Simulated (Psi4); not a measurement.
**CO2 (carbon dioxide) at TPSS/cc-pVTZ**

What is the vertical singlet–triplet gap of CO2 (carbon dioxide) at TPSS/cc-pVTZ? 

Program for the calculation: Psi4 1.11.

### 1 The system as given

CO2 has 3 atoms, charge 0, and is taken as a singlet. SMILES: `O=C=O`. Geometry: relaxed at PBE0-D4/def2-TZVP.

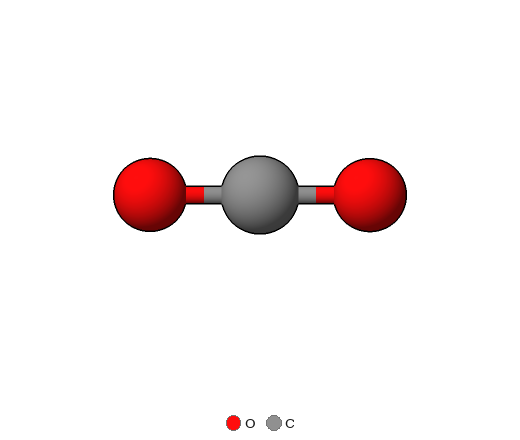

Viewed from a chosen angle; oxygen red, carbon grey.

### 2 Energy and gradient at TPSS/cc-pVTZ

calc.dat reads:

```
memory 2.2 GB

molecule {
  0 1
  O      0.371620    -1.091900     0.088230
  C      0.000120     0.000050     0.000070
  O     -0.371750     1.091850    -0.088290
  symmetry c1
}

set {
  reference rks
  puream true
  e_convergence 1e-09
  d_convergence 1e-08
  scf_type pk
  dft_radial_points 99
  dft_spherical_points 590
}

result, w = gradient("tpss/cc-pVTZ", return_wfn=True)
```

On the command line:

```sh
psi4 -i calc.dat -o calc.out -n 1
```

calc.out:

```text
[...]
  Running in c1 symmetry.
[...]
  Nuclear repulsion =   58.554711849314685
[...]
  Multiplicity = 1
[...]
  Nalpha       = 11
  Nbeta        = 11
[...]
    Number of basis functions: 90
[...]
   @RKS iter   1:  -188.52921680663130   -2.00397e-01   7.80211e-03 ADIIS/DIIS
[...]
   @RKS iter   9:  -188.68462933360021   -6.37499e-11   8.36472e-09 DIIS
[...]
    Orbital Energies [Eh]
    ---------------------
    Doubly Occupied:
       1A    -18.962023     2A    -18.962000     3A    -10.158349
       4A     -1.091024     5A     -1.052022     6A     -0.511600
       7A     -0.469712     8A     -0.469712     9A     -0.467719
      10A     -0.331992    11A     -0.331992
[...]
  @RKS Final Energy:  -188.68462933360021
   => Energetics <=
    Nuclear Repulsion Energy =             58.5547118493146854
    One-Electron Energy =                -373.3856056664096741
    Two-Electron Energy =                 148.7570900731613506
    DFT Exchange-Correlation Energy =     -22.6108255896665788
    Empirical Dispersion Energy =           0.0000000000000000
    VV10 Nonlocal Energy =                  0.0000000000000000
    Total Energy =                       -188.6846293336002134
[...]
 Multipole Moments:
 ------------------------------------------------------------------------------------
     Multipole            Electronic (a.u.)      Nuclear  (a.u.)        Total (a.u.)
 ------------------------------------------------------------------------------------
 L = 1.  Multiply by 2.5417464519 to convert [e a0] to [Debye]
 Dipole X            :          0.0001817           -0.0000006            0.0001812
 Dipole Y            :          0.0000782           -0.0000002            0.0000780
 Dipole Z            :         -0.0000000           -0.0000000           -0.0000000
 Magnitude           :                                                    0.0001973
[...]
  -Total Gradient:
     Atom            X                  Y                   Z
    ------   -----------------  -----------------  -----------------
       1       -0.008806893812     0.025879121047    -0.000000000000
       2        0.000043704242     0.000029931206    -0.000000000000
       3        0.008763183785    -0.025909053508     0.000000000000
[...]
```

It took 49 s on 1 thread of Intel Xeon at 2.50GHz (Skylake/Cascade Lake), shared host; peak memory 1.3 GiB.

### 3 The triplet at the same level

run.py reads:

```python
import psi4

psi4.set_memory('2200 MB')
psi4.set_num_threads(1)
psi4.set_output_file('run.log', False)

mol = psi4.geometry("""
0 3
O      0.70226002    -2.06339196     0.16673054
C      0.00022677     0.00009449     0.00013228
O     -0.70250569     2.06329747    -0.16684392
units bohr
symmetry c1
""")

psi4.set_options({
    'reference': 'uks',
    'puream': True,
    'e_convergence': 1e-09,
    'd_convergence': 1e-08,
    'scf_type': 'pk',
    'dft_radial_points': 99,
    'dft_spherical_points': 590,
    'maxiter': 100,
})

result = psi4.gradient('tpss/cc-pVTZ')
print('gradient / Eh bohr^-1')
print(result.np.round(6))
for k, v in sorted(psi4.core.scalar_variables().items()):
    print(f'{k:45s} {v:18.10f}')
```

On the command line:

```sh
python run.py
```

run.log:

```text
[...]
  Running in c1 symmetry.
[...]
  Nuclear repulsion =   58.554711799711953
[...]
  Multiplicity = 3
[...]
  Nalpha       = 12
  Nbeta        = 10
[...]
    Number of basis functions: 90
[...]
   @UKS iter   1:  -188.28924456790736    3.95756e-02   6.01124e-03 ADIIS/DIIS
[...]
   @UKS iter  12:  -188.39246290949552   -9.66338e-13   2.50302e-09 DIIS
[...]
   @S^2 Observed:                2.004466365E+00
[...]
    Orbital Energies [Eh]
    ---------------------
    Alpha Occupied:
       1A    -18.992440     2A    -18.992419     3A    -10.082141
       4A     -1.109670     5A     -1.074311     6A     -0.531913
       7A     -0.511126     8A     -0.485490     9A     -0.474154
      10A     -0.397401    11A     -0.353603    12A     -0.039180
    Alpha Virtual:
      13A      0.005014    14A      0.014175    15A      0.209960
      16A      0.241866    17A      0.253657    18A      0.306826
      19A      0.490388    20A      0.501354    21A      0.515084
      22A      0.523552    23A      0.558366    24A      0.561759
      25A      0.699378    26A      0.717914    27A      0.907292
[...]
  @UKS Final Energy:  -188.39246290949552
   => Energetics <=
    Nuclear Repulsion Energy =             58.5547117997119528
    One-Electron Energy =                -373.0383917423100684
    Two-Electron Energy =                 148.7405103034451770
    DFT Exchange-Correlation Energy =     -22.6492932703425964
    Empirical Dispersion Energy =           0.0000000000000000
    VV10 Nonlocal Energy =                  0.0000000000000000
    Total Energy =                       -188.3924629094955208
[...]
 Multipole Moments:
 ------------------------------------------------------------------------------------
     Multipole            Electronic (a.u.)      Nuclear  (a.u.)        Total (a.u.)
 ------------------------------------------------------------------------------------
 L = 1.  Multiply by 2.5417464519 to convert [e a0] to [Debye]
 Dipole X            :         -0.0015114           -0.0000006           -0.0015119
 Dipole Y            :         -0.0005198           -0.0000002           -0.0005200
 Dipole Z            :          0.0000000            0.0000000            0.0000000
 Magnitude           :                                                    0.0015988
[...]
  -Total Gradient:
     Atom            X                  Y                   Z
    ------   -----------------  -----------------  -----------------
       1       -0.066944811969     0.198441798444    -0.000000000010
       2       -0.000686669536    -0.000218393371     0.000000000020
       3        0.067631466442    -0.198223409657    -0.000000000010
[...]
```

Standard output:

```text
gradient / Eh bohr^-1
[[-0.066945  0.198442 -0.      ]
 [-0.000687 -0.000218  0.      ]
 [ 0.067631 -0.198223 -0.      ]]
CURRENT ENERGY                                   -188.3924629095
CURRENT REFERENCE ENERGY                         -188.3924629095
DD SOLVATION ENERGY                                 0.0000000000
DFT FUNCTIONAL TOTAL ENERGY                      -188.3924629095
DFT TOTAL ENERGY                                 -188.3924629095
DFT VV10 ENERGY                                     0.0000000000
DFT XC ENERGY                                     -22.6492932703
GRID ELECTRONS ALPHA                               11.9999999875
GRID ELECTRONS BETA                                 9.9999999865
GRID ELECTRONS TOTAL                               21.9999999740
NUCLEAR REPULSION ENERGY                           58.5547117997
ONE-ELECTRON ENERGY                              -373.0383917423
PCM POLARIZATION ENERGY                             0.0000000000
PE ENERGY                                           0.0000000000
SCF ITERATION ENERGY                             -188.3924629095
SCF ITERATIONS                                     12.0000000000
SCF TOTAL ENERGY                                 -188.3924629095
TWO-ELECTRON ENERGY                               148.7405103034
XC GRID RADIAL POINTS                              99.0000000000
XC GRID SPHERICAL POINTS                          590.0000000000
XC GRID TOTAL POINTS                           167856.0000000000
```

It took 83 s on 1 thread of Intel Xeon at 2.50GHz (Skylake/Cascade Lake), shared host; peak memory 1.3 GiB.

### 4 Results

At TPSS/cc-pVTZ:

| quantity | value |
| --- | --- |
| singlet: total energy | -188.68463 Eh |
| singlet: dipole moment | 0.00 D |
| singlet: HOMO energy | -9.03 eV |
| singlet: LUMO energy | 0.13 eV |
| singlet: HOMO–LUMO gap | 9.16 eV |
| singlet: largest force on an atom | 1.406 eV/Å |
| triplet: total energy | -188.39246 Eh |
| triplet: dipole moment | 0.00 D |
| triplet: HOMO energy (highest over α and β) | -1.07 eV |
| triplet: ⟨S²⟩ | 2.004 |
| triplet: largest force on an atom | 10.770 eV/Å |
| vertical energy of the triplet above the singlet | 7.950 eV |

What this shows: At this shape the triplet lies 7.95 eV (767 kJ/mol) above the singlet. The largest force (singlet) is 1.41 eV/Å: the shape isn't a stationary point for this species at this level.
